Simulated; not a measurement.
# BiCl (built on the sites of a database entry of InCl): following an unstable mode, part 2 of 3

Which phase does BiCl (built on the sites of a database entry of InCl) fall into along its unstable mode, and how much energy does it gain?

DFT PBE+D3(BJ), scalar-relativistic, plane waves, PAW.

So far, highest frequency on the path or at a solved wavevector (cm⁻¹): step 2 (the dispersion) 152. Also lowest frequency on the path (cm⁻¹): step 2 -91.2.

The structure was built from a prototype and need not be the compound's stable phase.

### Step 4. The mode frozen in, largest atomic shift 0.6 Å

The atoms are moved along the unstable eigenvector, the largest shift by 0.6 Å, with the cell fixed.

The input, input.yaml:

```yaml
crystal:
  lattice:
    - [0.0, 0.0, 3.5121800591]
    - [2.5025059948, -6.4328910364, 0.0]
    - [7.5075179844, 6.4328910364, 0.0]
  atoms:
    - { symbol: Bi, position: [0.750589386, 0.0991284971, 0.300290501] }
    - { symbol: Bi, position: [0.749410614, 0.5991284971, 0.800290501] }
    - { symbol: Bi, position: [0.249410614, 0.4008715029, 0.199709499] }
    - { symbol: Bi, position: [0.250589386, 0.9008715029, 0.699709499] }
    - { symbol: Cl, position: [0.079165934, 0.8015155555, 0.0661614815] }
    - { symbol: Cl, position: [0.420834066, 0.3015155555, 0.5661614815] }
    - { symbol: Cl, position: [0.920834066, 0.6984844445, 0.4338385185] }
    - { symbol: Cl, position: [0.579165934, 0.1984844445, 0.9338385185] }
kpoints:
  mp_grid: { grid: [10, 6, 4] }
hamiltonian:
  xc: pbe
  dispersion: d3bj
scf:
  occupations: { method: methfessel_paxton, width: 0.2 }
output:
  forces: true
  stress: true
  eigenvalues: true
```

Command:

```bash
$ dft run input.yaml --threads 4 --pin off --max-ram 14336MiB --backend cpu --events-out ev --progress --plain --runs-dir out
```

Numbers of over 12 decimals in the logs are rounded to 6 here.

The program printed:

```text
[...]
Crystal: 8 atoms, lattice volume = 226.161 Å³
Basis set: ecut = 420 eV, 4425 PW (Γ), exchange–correlation on 48×96×144 points (8 copies of the dense FFT grid, shifted against one another)
Bands: 53, of which v1, the nominal top of the filled ones, is band 44 counted from 1 (43 counted from 0)
Symmetry: 4 space group operations
[...]
k-points: 84 of 240
[...]
k-point 0: bands = [... 40 lower, 6.7964, 7.1049, 7.6813, 8.9716, 9.6577, 9.7619, 10.1974, 10.6069, ... 5 higher]
  k-point 1: bands = [... 40 lower, 6.4424, 6.8923, 8.3285, 9.2093, 9.5566, 9.6920, 10.3582, 10.7493, ... 5 higher]
  k-point 2: bands = [... 40 lower, 6.4963, 6.4963, 9.1167, 9.1167, 9.5123, 9.5123, 10.6457, 10.6457, ... 5 higher]
  k-point 83: bands = [... 40 lower, 5.5187, 5.5187, 5.9178, 5.9178, 8.9646, 8.9646, 9.4874, 9.4874, ... 5 higher]
[key lines of the parts left out:]
SCF converged after 6 iterations
Free energy (F): -53910.119334 eV
Fermi energy:    8.550344 eV
P = ⅓ Tr σ = 1.9217 GPa (19.217 kbar)
```

Elapsed: 13 s, on 4 threads of Intel Xeon Platinum 8223CL at 3.00GHz (Skylake/Cascade Lake), shared host; peak memory 1.1 GiB; 49 s of CPU time.

This step gave:

```
pressure                         : 1.922 GPa
energy from the undistorted cell : -37.33 meV/atom
```

The energy, extrapolated to zero smearing, is -37.33 meV/atom against the undistorted cell.

The run ends at a pressure of 1.92 GPa, with forces up to 0.34 eV/Å.

### Step 5. Energy along the mode, all amplitudes (two of the runs are shown above)

An imaginary frequency means negative curvature, so the energy should fall and then rise again as anharmonic terms take over.

Numbers from this step:

- depth at the lowest point sampled: 37.33 meV/atom
- largest atomic shift at that point: 0.6 Å

Energy from the parent against largest atomic shift:

```csv
largest atomic shift (Å),energy from the parent (meV/atom)
0.000,0
0.040,-0.435
0.080,-1.73
0.140,-5.15
0.220,-11.6
0.320,-21.4
0.450,-32.7
0.600,-37.3
```

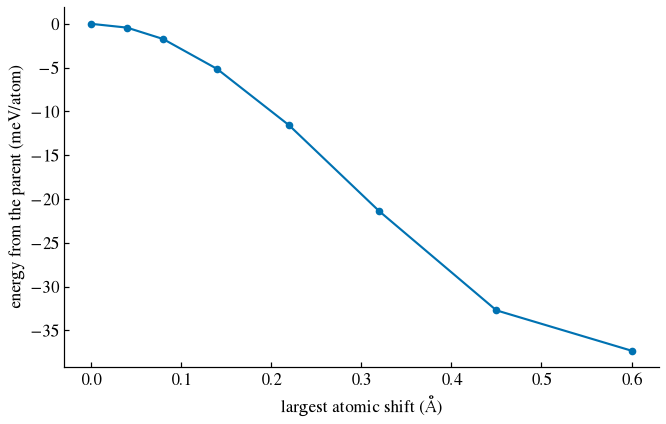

Energy from the parent against largest atomic shift.

Displacement at unit largest shift by atom:

```
atom  x (Å)  y (Å)  z (Å)  size
 Bi1   0.00   0.00   0.00  0.00
 Bi2   0.00   0.00   0.00  0.00
 Bi3   0.00   0.00   0.00  0.00
 Bi4   0.00   0.00   0.00  0.00
 Cl5   0.00   0.00  -1.00  1.00
 Cl6   0.00   0.00   1.00  1.00
 Cl7   0.00   0.00   1.00  1.00
 Cl8   0.00   0.00  -1.00  1.00
```

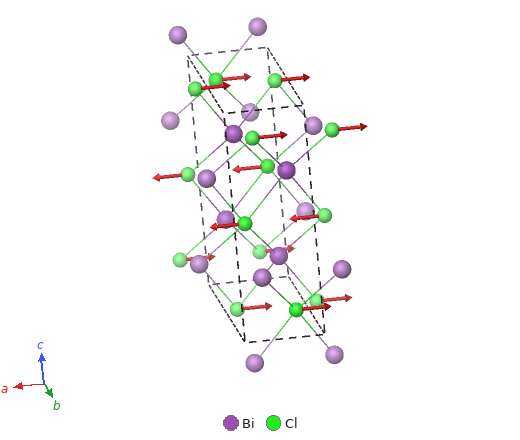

Displacement at unit largest shift as arrows, the longest 1 Å. Some periodic images of atoms are drawn too.

The lowest of the steps tried is the last one, at 0.6 Å, 37.3 meV/atom below the parent; the bottom of the well need not coincide with a step.

### Step 6. Relaxation from the frozen mode

Starting from the lowest point found, all atoms and the cell are let go, so that strain and other modes of the same symmetry can join in.

input.yaml: that of step 4 with these lines changed.

```diff
@@ -25 +25,6 @@
   eigenvalues: true
+relax:
+  adjacent_minimum: "off"
+  f_tol: 0.002
+  max_steps: 120
+  cell: { stress_tol: 0.03 }
```

The program printed:

```text
[...]
Crystal: 8 atoms, lattice volume = 226.161 Å³
Basis set: ecut = 420 eV, 4425 PW (Γ), exchange–correlation on 48×96×144 points (8 copies of the dense FFT grid, shifted against one another)
Bands: 53, of which v1, the nominal top of the filled ones, is band 44 counted from 1 (43 counted from 0)
Symmetry: 4 space group operations
[...]
k-points: 84 of 240
[...]
SCF iter   1: F=—  HF=-53910.122635 eV  |F-HF|=—  |Δ(HF+E_count)|=         —  Δρ=2.09e-3  dr2=1.27e-2  ethr=1.77e-3  ⟨swp⟩=8.4  Hψ=18870  notcnv=0
[...]
SCF iter   6: F=-53910.119334 eV  HF=-53910.119334 eV  |F-HF|=1.32e-8  |Δ(HF+E_count)|=   1.31e-6  S|Δr|=    0.00e0  Δρ=5.61e-6  dr2=9.23e-8  ethr=1.14e-10  ⟨swp⟩=10.7  Hψ=24801  notcnv=0
SCF 1 converged in 6 iterations: F = -53910.119334 eV  dr2 = 9.23e-8
[...]
relax step   1: F+E_penalty+E_count = -53910.11933443 eV  Δ(F+E_penalty+E_count) = +0.000e0 eV  max|allowed force component| = 3.429e-1 eV/Å  Δτ_max = 0.0000 Å  P = +1.922 GPa  Ω = 226.161 Å³  (6 SCF iters, dr2 threshold 1.00e-7 eV, accepted)
Crystal: 8 atoms, lattice volume = 237.136 Å³
Basis set: ecut = 420 eV, 4595 PW (Γ), exchange–correlation on 48×96×144 points (8 copies of the dense FFT grid, shifted against one another)
[...]
SCF iter   8: F=-53910.191628 eV  HF=-53910.191628 eV  |F-HF|=6.50e-8  |Δ(HF+E_count)|=   1.49e-7  S|Δr|=    0.00e0  Δρ=5.68e-6  dr2=2.11e-7  ethr=9.09e-10  ⟨swp⟩=7.6  Hψ=17726  notcnv=0
SCF 2 converged in 8 iterations: F = -53910.191628 eV  dr2 = 2.11e-7
[...]
relax step   2: F+E_penalty+E_count = -53910.19162830 eV  Δ(F+E_penalty+E_count) = -7.229e-2 eV  max|allowed force component| = 4.660e-1 eV/Å  Δτ_max = 0.1134 Å  P = -1.834 GPa  Ω = 237.136 Å³  energy of the carried Pulay correction = -1.481e-3 eV  (8 SCF iters, dr2 threshold 8.00e-7 eV, accepted)
Crystal: 8 atoms, lattice volume = 231.630 Å³
Basis set: ecut = 420 eV, 4523 PW (Γ), exchange–correlation on 48×96×144 points (8 copies of the dense FFT grid, shifted against one another)
[...]
SCF iter   6: F=-53910.328924 eV  HF=-53910.328924 eV  |F-HF|=3.54e-8  |Δ(HF+E_count)|=   7.13e-7  S|Δr|=    0.00e0  Δρ=1.03e-5  dr2=5.18e-7  ethr=9.09e-10  ⟨swp⟩=8.3  Hψ=21548  notcnv=0
SCF 3 converged in 6 iterations: F = -53910.328924 eV  dr2 = 5.18e-7
relax step   3: F+E_penalty+E_count = -53910.32892363 eV  Δ(F+E_penalty+E_count) = -1.373e-1 eV  max|allowed force component| = 1.212e-1 eV/Å  Δτ_max = 0.0785 Å  P = -0.486 GPa  Ω = 231.630 Å³  energy of the carried Pulay correction = -7.469e-4 eV  (6 SCF iters, dr2 threshold 8.00e-7 eV, accepted)
[... from here on, the SCF cycles and remarks between the steps are left out ...]
relax step   4: F+E_penalty+E_count = -53910.40539964 eV  Δ(F+E_penalty+E_count) = -7.648e-2 eV  max|allowed force component| = 9.378e-2 eV/Å  Δτ_max = 0.1694 Å  P = -0.245 GPa  Ω = 229.627 Å³  energy of the carried Pulay correction = -4.754e-4 eV  (7 SCF iters, dr2 threshold 8.00e-7 eV, accepted)
relax step   5: F+E_penalty+E_count = -53910.48750899 eV  Δ(F+E_penalty+E_count) = -8.211e-2 eV  max|allowed force component| = 8.785e-2 eV/Å  Δτ_max = 0.1926 Å  P = -0.199 GPa  Ω = 227.930 Å³  energy of the carried Pulay correction = -2.436e-4 eV  (7 SCF iters, dr2 threshold 6.55e-7 eV, accepted)
relax step   6: F+E_penalty+E_count = -53910.55607769 eV  Δ(F+E_penalty+E_count) = -6.857e-2 eV  max|allowed force component| = 1.023e-1 eV/Å  Δτ_max = 0.1964 Å  P = -0.219 GPa  Ω = 224.524 Å³  energy of the carried Pulay correction = +2.271e-4 eV  (7 SCF iters, dr2 threshold 8.00e-7 eV, accepted)
relax step   7: F+E_penalty+E_count = -53910.57788697 eV  Δ(F+E_penalty+E_count) = -2.181e-2 eV  max|allowed force component| = 1.714e-1 eV/Å  Δτ_max = 0.1959 Å  P = -0.152 GPa  Ω = 224.540 Å³  energy of the carried Pulay correction = +2.248e-4 eV  (7 SCF iters, dr2 threshold 8.00e-7 eV, accepted)
relax step   8: F+E_penalty+E_count = -53910.59873097 eV  Δ(F+E_penalty+E_count) = -2.084e-2 eV  max|allowed force component| = 4.649e-2 eV/Å  Δτ_max = 0.0914 Å  P = +0.116 GPa  Ω = 225.314 Å³  energy of the carried Pulay correction = +1.173e-4 eV  (6 SCF iters, dr2 threshold 8.00e-7 eV, accepted)
relax step   9: F+E_penalty+E_count = -53910.59619745 eV  Δ(F+E_penalty+E_count) = +2.534e-3 eV  max|allowed force component| = 1.240e-1 eV/Å  Δτ_max = 0.1653 Å  P = -0.236 GPa  Ω = 226.752 Å³  energy of the carried Pulay correction = -8.149e-5 eV  (7 SCF iters, dr2 threshold 1.81e-7 eV, rejected (line search))
relax step  10: F+E_penalty+E_count = -53910.60725466 eV  Δ(F+E_penalty+E_count) = -8.524e-3 eV  max|allowed force component| = 4.276e-2 eV/Å  Δτ_max = 0.0806 Å  P = +0.020 GPa  Ω = 226.506 Å³  energy of the carried Pulay correction = -4.767e-5 eV  (11 SCF iters, accepted)
relax step  11: F+E_penalty+E_count = -53910.61369388 eV  Δ(F+E_penalty+E_count) = -6.439e-3 eV  max|allowed force component| = 2.755e-2 eV/Å  Δτ_max = 0.0983 Å  P = -0.083 GPa  Ω = 226.935 Å³  energy of the carried Pulay correction = -1.068e-4 eV  (7 SCF iters, dr2 threshold 1.14e-7 eV, accepted)
relax step  12: F+E_penalty+E_count = -53910.61112955 eV  Δ(F+E_penalty+E_count) = +2.564e-3 eV  max|allowed force component| = 2.996e-2 eV/Å  Δτ_max = 0.0324 Å  P = +0.314 GPa  Ω = 225.728 Å³  energy of the carried Pulay correction = +5.998e-5 eV  (6 SCF iters, dr2 threshold 3.48e-7 eV, rejected (line search))
relax step  13: F+E_penalty+E_count = -53910.61491012 eV  Δ(F+E_penalty+E_count) = -1.216e-3 eV  max|allowed force component| = 1.259e-2 eV/Å  Δτ_max = 0.0237 Å  P = -0.019 GPa  Ω = 227.055 Å³  energy of the carried Pulay correction = -1.233e-4 eV  (11 SCF iters, accepted)
relax step  14: F+E_penalty+E_count = -53910.61483408 eV  Δ(F+E_penalty+E_count) = +7.604e-5 eV  max|allowed force component| = 1.385e-2 eV/Å  Δτ_max = 0.0108 Å  P = +0.039 GPa  Ω = 226.502 Å³  energy of the carried Pulay correction = -4.706e-5 eV  (7 SCF iters, dr2 threshold 1.21e-8 eV, rejected (line search))
relax step  15: F+E_penalty+E_count = -53910.61513160 eV  Δ(F+E_penalty+E_count) = -2.215e-4 eV  max|allowed force component| = 2.289e-3 eV/Å  Δτ_max = 0.0076 Å  P = -0.015 GPa  Ω = 226.864 Å³  energy of the carried Pulay correction = -9.700e-5 eV  (9 SCF iters, accepted)
relax step  16: F+E_penalty+E_count = -53910.61518751 eV  Δ(F+E_penalty+E_count) = -5.591e-5 eV  max|allowed force component| = 6.599e-4 eV/Å  Δτ_max = 0.0054 Å  P = +0.009 GPa  Ω = 226.681 Å³  energy of the carried Pulay correction = -7.177e-5 eV  (7 SCF iters, dr2 threshold 3.27e-10 eV, accepted)
relax step  17: F+E_penalty+E_count = -53910.61517948 eV  Δ(F+E_penalty+E_count) = +8.032e-6 eV  max|allowed force component| = 3.122e-3 eV/Å  Δτ_max = 0.0025 Å  P = -0.002 GPa  Ω = 226.711 Å³  energy of the carried Pulay correction = -7.590e-5 eV  (8 SCF iters, rejected (line search))
relax step  18: F+E_penalty+E_count = -53910.61518765 eV  Δ(F+E_penalty+E_count) = -1.439e-7 eV  max|allowed force component| = 6.650e-4 eV/Å  Δτ_max = 0.0012 Å  P = +0.000 GPa  Ω = 226.710 Å³  energy of the carried Pulay correction = -7.576e-5 eV  (7 SCF iters, accepted)
relax step  19: F+E_penalty+E_count = -53910.61908716 eV  Δ(F+E_penalty+E_count) = -3.900e-3 eV  max|allowed force component| = 1.468e-3 eV/Å  Δτ_max = 0.0000 Å  P = +0.036 GPa  Ω = 226.710 Å³  stress off target by 1.14e-1 GPa  SCF on the basis re-selected at this cell (its energy is not comparable with the rows above)  (7 SCF iters)
relax step  20: F+E_penalty+E_count = -53910.61913899 eV  Δ(F+E_penalty+E_count) = -5.182e-5 eV  max|allowed force component| = 4.840e-3 eV/Å  Δτ_max = 0.0028 Å  P = -0.026 GPa  Ω = 226.679 Å³  energy of the carried Pulay correction = +2.338e-8 eV  (5 SCF iters, dr2 threshold 3.23e-8 eV, accepted)
relax step  21: F+E_penalty+E_count = -53910.61920986 eV  Δ(F+E_penalty+E_count) = -7.087e-5 eV  max|allowed force component| = 1.563e-4 eV/Å  Δτ_max = 0.0013 Å  P = +0.001 GPa  Ω = 226.600 Å³  energy of the carried Pulay correction = +1.222e-5 eV  (5 SCF iters, dr2 threshold 2.84e-8 eV, accepted)
[...]
SCF iter   6: F=-53910.619196 eV  HF=-53910.619196 eV  |F-HF|=7.28e-12  |Δ(HF+E_count)|=  3.64e-11  S|Δr|=    0.00e0  Δρ=5.26e-8  dr2=3.29e-12  ethr=1.00e-12  ⟨swp⟩=9.0  Hψ=21912  notcnv=0
SCF 22 converged in 6 iterations: F = -53910.619196 eV  dr2 = 3.29e-12
relax step  22: F+E_penalty+E_count = -53910.61919592 eV  Δ(F+E_penalty+E_count) = +1.393e-5 eV  max|allowed force component| = 1.621e-4 eV/Å  Δτ_max = 0.0000 Å  P = +0.001 GPa  Ω = 226.600 Å³  stress off target by 3.28e-3 GPa  SCF on the basis re-selected at this cell (its energy is not comparable with the rows above)  (6 SCF iters)
basis re-selected at this cell: Δ(F+E_penalty+E_count) = +1.393e-5 eV, ΔP = +0.000 GPa vs the last step (what re-selecting the basis moved, of the pressure what is left beyond the Pulay correction that the steps carried, after the strain that the cell walked since its last selection, with what the two solves' SCF thresholds leave and, on support functions, any second-order correction that the steps lacked; it is no m [...]
SCF converged after 6 iterations
[...]
Free energy (F): -53910.619196 eV
[...]
Internal energy: -53910.624782 eV  (E = F + TS)
E sigma→0 (E₀):  -53910.620592 eV
Entropy (-TS):   0.005586 eV (0.698 meV/atom)
Fermi energy:    8.293927 eV
[...]
--- Forces (eV/Å), atoms counted from 1 ---
  atom   1  Bi     0.00016209    -0.00004706    -0.00005018
  atom   2  Bi     0.00016209    -0.00004706     0.00005018
  atom   3  Bi    -0.00016209     0.00004706     0.00005018
  atom   4  Bi    -0.00016209     0.00004706    -0.00005018
  atom   5  Cl     0.00006960    -0.00002195    -0.00004038
  atom   6  Cl     0.00006960    -0.00002195     0.00004038
  atom   7  Cl    -0.00006960     0.00002195     0.00004038
  atom   8  Cl    -0.00006960     0.00002195    -0.00004038
  max |Σ_I F_I| component: 6.78e-20 eV/Å
--- Stress (GPa, compression-positive) ---
       -0.003272       0.000184      -0.000000
        0.000184       0.002958       0.000000
       -0.000000       0.000000       0.002423
  P = ⅓ Tr σ = 0.0007 GPa (0.007 kbar)
--- Band table (eV; the first three rows and the last of 84) ---
  k-point 0: bands = [... 40 lower, 6.3144, 6.6046, 7.1327, 8.4920, 9.5796, 10.0943, 10.1484, 11.2569, ... 5 higher]
  k-point 1: bands = [... 40 lower, 6.2376, 6.4893, 7.9492, 9.0722, 9.6593, 9.8949, 10.0606, 11.1505, ... 5 higher]
  k-point 2: bands = [... 40 lower, 6.3151, 6.3151, 9.1050, 9.1050, 9.8559, 9.8559, 10.2698, 10.2698, ... 5 higher]
  k-point 83: bands = [... 40 lower, 5.6439, 5.6439, 5.8374, 5.8374, 8.7924, 8.7924, 9.5992, 9.5992, ... 5 higher]
--- Relaxed structure (20 steps of the walk, 16 accepted, 2 SCFs on fresh bases) ---
  F+E_penalty+E_count = -53910.61919592 eV   max|allowed force component| = 1.621e-4 eV/Å   (the final SCF, on the basis selected at the relaxed cell)
  cell:  # Å, volume = 226.5999 Å³
    - [0.0, 0.0, 3.529288]
    - [2.269859, -5.653329, 0.0]
    - [8.779565, 6.419688, 0.0]
  atoms:
    - { symbol: Bi, position: [0.750003, 0.065372, 0.294369] }
    - { symbol: Bi, position: [0.749997, 0.565372, 0.794369] }
    - { symbol: Bi, position: [0.249997, 0.434628, 0.205631] }
    - { symbol: Bi, position: [0.250003, 0.934628, 0.705631] }
    - { symbol: Cl, position: [-0.249931, 0.780946, 0.045311] }
    - { symbol: Cl, position: [0.749931, 0.280946, 0.545311] }
    - { symbol: Cl, position: [1.249931, 0.719054, 0.454689] }
    - { symbol: Cl, position: [0.250069, 0.219054, 0.954689] }
```

Elapsed: 5 min, on 4 threads; peak memory 1.2 GiB; 20 min of CPU time.

Step by step:

```csv
step,energy less that of the first step (eV),largest force component (eV/Å),pressure (GPa),volume (Å³)
1,0.0000,0.3429,1.92,226.16
2,-0.0723,0.4660,-1.83,237.14
3,-0.2096,0.1212,-0.49,231.63
4,-0.2861,0.0938,-0.25,229.63
5,-0.3682,0.0879,-0.20,227.93
6,-0.4367,0.1023,-0.22,224.52
7,-0.4586,0.1714,-0.15,224.54
8,-0.4794,0.0465,0.12,225.31
9,-0.4769,0.1240,-0.24,226.75
10,-0.4879,0.0428,0.02,226.51
11,-0.4944,0.0276,-0.08,226.94
12,-0.4918,0.0300,0.31,225.73
13,-0.4956,0.0126,-0.02,227.06
14,-0.4955,0.0138,0.04,226.50
15,-0.4958,0.0023,-0.01,226.86
16,-0.4959,0.0007,0.01,226.68
17,-0.4958,0.0031,0.00,226.71
18,-0.4959,0.0007,0.00,226.71
19*,-0.4998,0.0015,0.04,226.71
20,-0.4998,0.0048,-0.03,226.68
21,-0.4999,0.0002,0.00,226.60
22*,-0.4999,0.0002,0.00,226.60
```

Relaxation steps marked * repeat the geometry before them on a plane-wave basis chosen anew for their cell, so energy and pressure can jump there. Relaxation steps 9, 12, 14, 17 were tried and not accepted.

The run keeps the 4 symmetry operations that it works with, so distortions that break them were not tested.

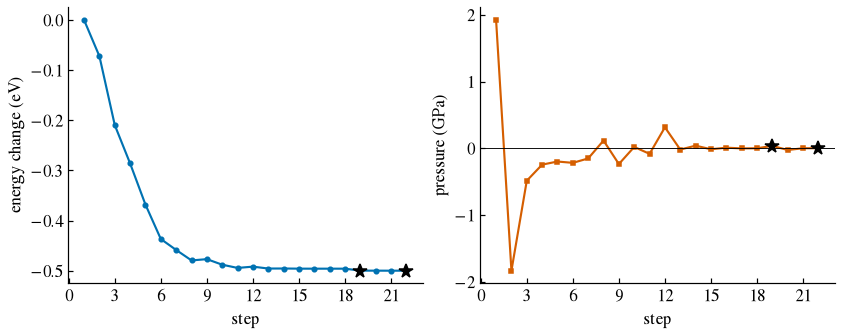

Energy and pressure along the relaxation. Stars mark steps on a basis chosen anew.

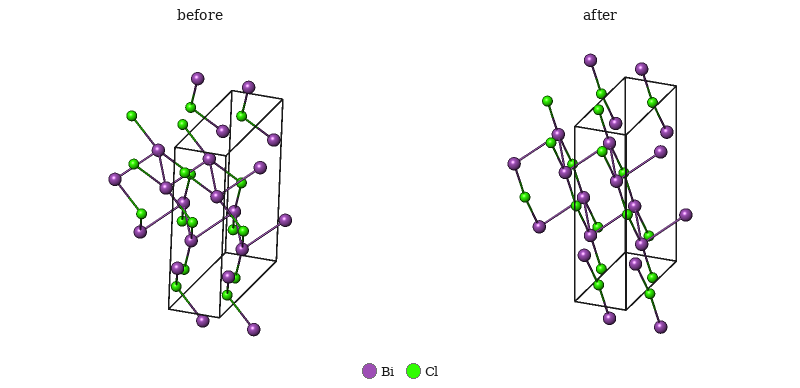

Before and after, at one scale.

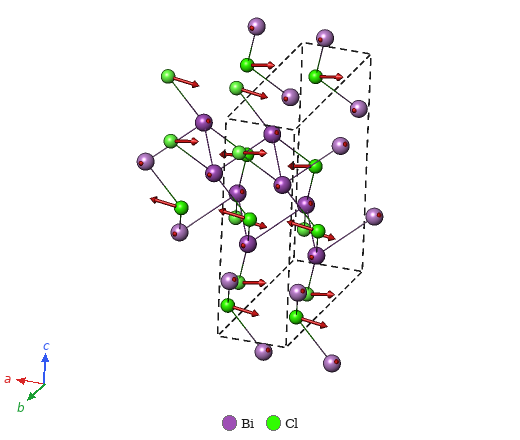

Displacements in the relaxation, exaggerated, measured against the changing cell; the longest in the cell stands for 1.18 Å. 2×1×1 cells are drawn. Some periodic images of atoms are drawn too.

```
     cell as run  before   after   change
           a (Å)   3.512   3.529   +0.5 %
           b (Å)   6.903   6.092  -11.7 %
           c (Å)   9.887  10.876  +10.0 %
           α (°)  109.34  104.30   -4.6 %
volume (Å³/atom)   28.27   28.32   +0.2 %
```

The atoms that moved most (Å, as changes of fractional coordinates times the final cell):

| atom | dx | dy | dz | length |
| --- | --- | --- | --- | --- |
| Cl7 | 0.230 | 0.018 | 1.161 | 1.184 |
| Cl5 | -0.230 | -0.018 | -1.161 | 1.184 |
| Cl6 | -0.230 | -0.018 | 1.161 | 1.184 |
| Cl8 | 0.230 | 0.018 | -1.161 | 1.184 |
| Bi3 | 0.129 | -0.153 | 0.002 | 0.200 |
| Bi1 | -0.129 | 0.153 | -0.002 | 0.200 |
| Bi2 | -0.129 | 0.153 | 0.002 | 0.200 |
| Bi4 | 0.129 | -0.153 | -0.002 | 0.200 |

The relaxed structure:

```
Bi Cl
1.0
     0.00000    0.00000    3.52929
     2.26986   -5.65333    0.00000
     8.77957    6.41969    0.00000
Bi Cl
4 4
Direct
  0.75000 0.06537 0.29437
  0.75000 0.56537 0.79437
  0.25000 0.43463 0.20563
  0.25000 0.93463 0.70563
  0.75007 0.78095 0.04531
  0.74993 0.28095 0.54531
  0.24993 0.71905 0.45469
  0.25007 0.21905 0.95469
```

Numbers from this step:

```yaml
pressure: 7.03e-4 GPa
volume_per_atom: 28.32 Å³
```

The distorted start has space group P2_1/c; the relaxation ends in P2_1/m.

(Part 2 of 3 ends here.)

[Logs are printed without paths, hosts, clocks, repeated set-up lines and the standing remarks that a program may print on its own settings, such as how far it seeks lower states.]

[Hosts, paths, dates, database ids (printed as entryN), source tags and the programs' standing remarks are cut or masked in the printed files.]
